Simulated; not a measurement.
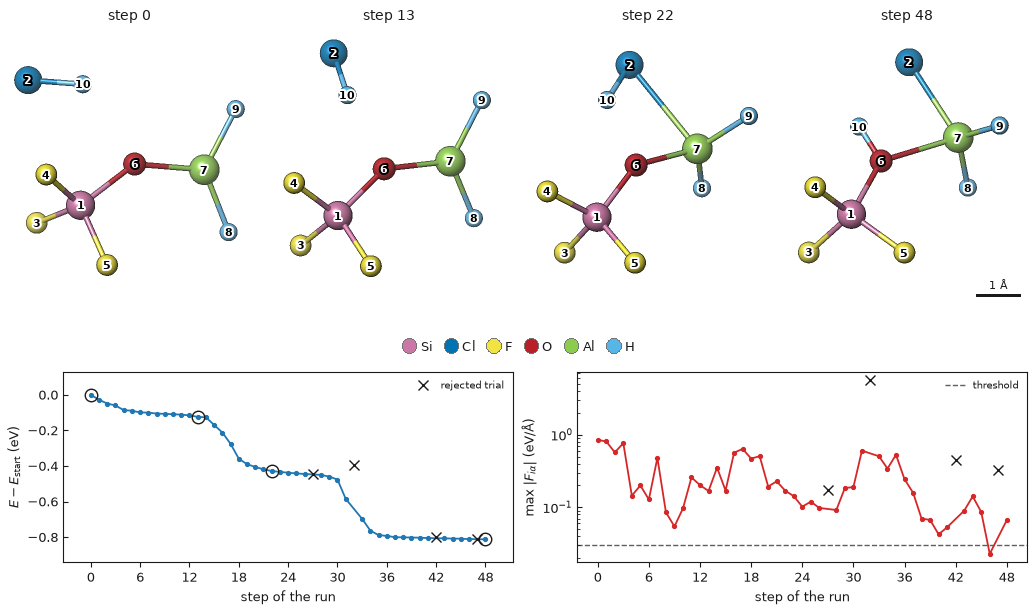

Frames of a relaxation of AlSiH3OClF3, marked on the history of the run. A ball-and-stick model, seen at a tilt.

The run was meant to prepare an end point of a later path (reaction) calculation, from a guessed geometry; whether the relaxed structure still is that end point isn't judged here.

Method: RKS PBE-D4/def2-SVP.

Input
```yaml
crystal:
  periodic: [false, false, false]
  atoms:
    - { symbol: Si, position_ang: [-0.281, -0.149329, -0.43371] }
    - { symbol: Cl, position_ang: [-0.272564, 0.830184, 2.755938] }
    - { symbol: F, position_ang: [0.812898, -1.079468, 0.286773] }
    - { symbol: F, position_ang: [0.174393, 1.39045, -0.390608] }
    - { symbol: F, position_ang: [-0.316467, -0.594054, -1.989287] }
    - { symbol: O, position_ang: [-1.799491, -0.329373, 0.203334] }
    - { symbol: Al, position_ang: [-3.234756, -1.295157, 0.004225] }
    - { symbol: H, position_ang: [-3.199048, -2.509355, -1.018089] }
    - { symbol: H, position_ang: [-4.443105, -0.829031, 0.922572] }
    - { symbol: H, position_ang: [-1.403159, 0.826934, 2.041351] }
basis:
  gaussian: { orbitals: def2-SVP }
hamiltonian:
  xc: pbe
  dispersion: d4
relax:
  f_tol: 0.03
  max_steps: 50
```

Run as
```bash
dft run input.yaml --threads 4 --pin off --max-ram 5120MiB --backend cpu --events-out ev --progress --plain --runs-dir out
```

What happens along the run?

Answer. The relaxation stopped without meeting its thresholds, so the last structure isn't shown to be converged. The energy falls by 0.812 eV in 44 accepted moves (48 points after the start). Largest force component: 0.85 eV/Å at the start, 0.067 eV/Å at the end. The line search rejected the trial steps at points 27, 32, 42, 47 of the run, counted from 0. The forces were under the threshold at step 46 (counted from 0), but the run went on from there. The atom that moves furthest after the best rigid fit is Cl2 (2.65 Å). Largest moves by element: Cl 2.65 Å, H 1.69 Å, Al 0.96 Å, F 0.91 Å, O 0.71 Å, Si 0.40 Å. Some distances before and after: Cl2–Al7 4.568 → 2.198 Å, O6–H10 2.207 → 0.997 Å, Cl2–H10 1.337 → 2.276 Å, O6–Al7 1.741 → 2.062 Å. New bonds form, among them: Cl2–Al7 (4.57 → 2.20 Å), O6–H10 (2.21 → 1.00 Å). Bonds break, among them: Cl2–H10 (1.34 → 2.28 Å). Bond angles that change, for instance: O6–Al7–H8 118.6° → 102.7°, O6–Al7–H9 113.5° → 103.4°, F4–Si1–F5 107.2° → 111.5°. Cost: 84 s on 4 threads of Arm Neoverse V1 (shared host), peak memory 0.2 GiB. From step 0 to 13: Cl2 moves most (1.31 Å), energy −0.124 eV. From step 13 to 22: H8 moves most (1.13 Å), energy −0.304 eV. From step 22 to 48: H10 moves most (0.66 Å), energy −0.384 eV.

Limits of the set-up: the start holds two separate molecules, 2.2 Å apart at their closest, whose relative position is a soft coordinate.
